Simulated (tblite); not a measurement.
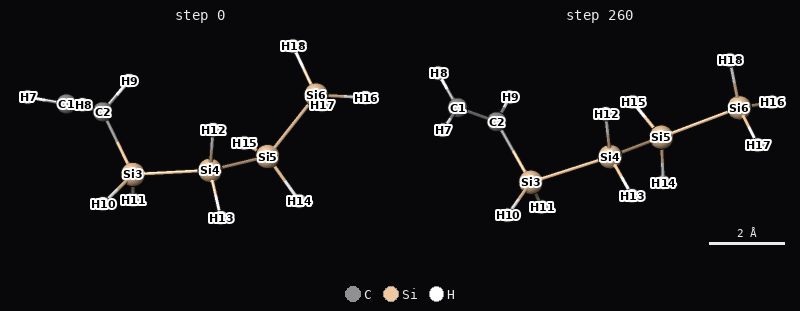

The structure of C2H12Si4 (charge +1, multiplicity 2) before (left) and after (right) a relaxation, at one scale.

The picture is a ball-and-stick view, seen at a tilt.

Theory: GFN2-xTB geometry optimisation, gas phase in tblite. 

**Summarise the run.**

The atom that moves furthest after the best rigid fit is H8 (2.09 Å). By element the largest moves are H 2.09 Å, Si 0.71 Å, C 0.40 Å. Near-neighbour distances that change, for instance: Si3–Si4 2.233 → 2.426 Å, C1–C2 1.507 → 1.328 Å, Si4–Si5 2.252 → 2.395 Å, Si5–Si6 2.244 → 2.374 Å. Bond angles that change, for instance: C1–C2–Si3 111.4° → 124.4°, C1–C2–H9 107.6° → 118.4°, C2–Si3–Si4 112.2° → 103.3°. Among other motions, groups turn about Si4–Si5 by about 45°. Over 260 geometry steps the energy falls by 314.9 kJ/mol. The run took 2.6 s on 1 thread of Arm Neoverse V1, on a shared host.
